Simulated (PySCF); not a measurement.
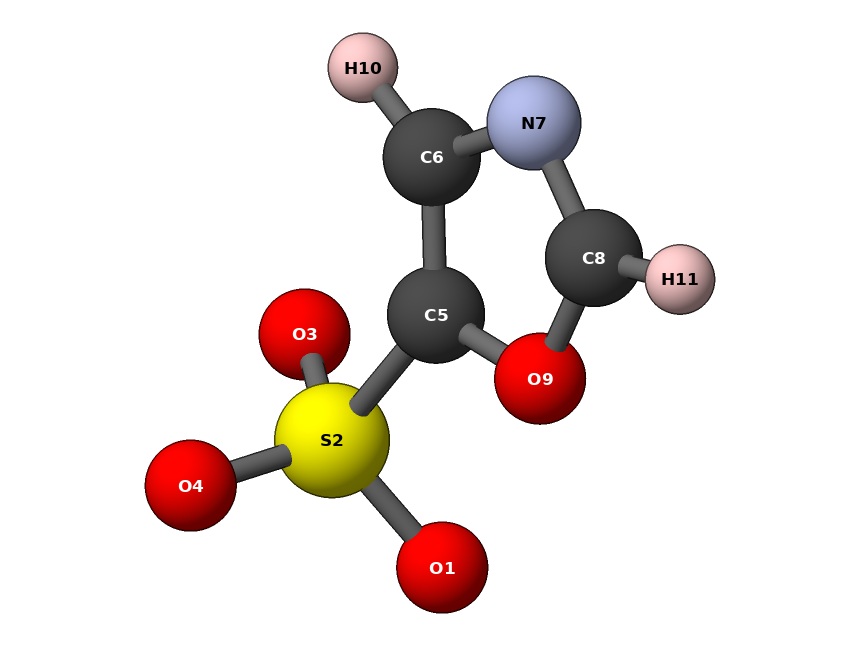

The questions are on isotropic NMR shieldings of the C atoms. State: charge −1, singlet. Geometry: an image of a reaction path computed with GFN2-xTB, not a minimum. Level of theory: GIAO PBE0/pcSseg-1 NMR shielding, non-relativistic, gas phase (PySCF 2.14.0).

List the isotropic NMR shieldings of the C atoms.

| atom | σ (ppm) |
| --- | --- |
| C5 | 13.5 |
| C6 | 60.2 |
| C8 | 38.9 |

The PBE0/pcSseg-1 NMR shielding run behind this (11 atoms in its input) took 19 s of wall time on one thread of Intel Xeon Platinum 8488C, with a peak memory of 0.79 GiB. The host was shared, so the time is rough.
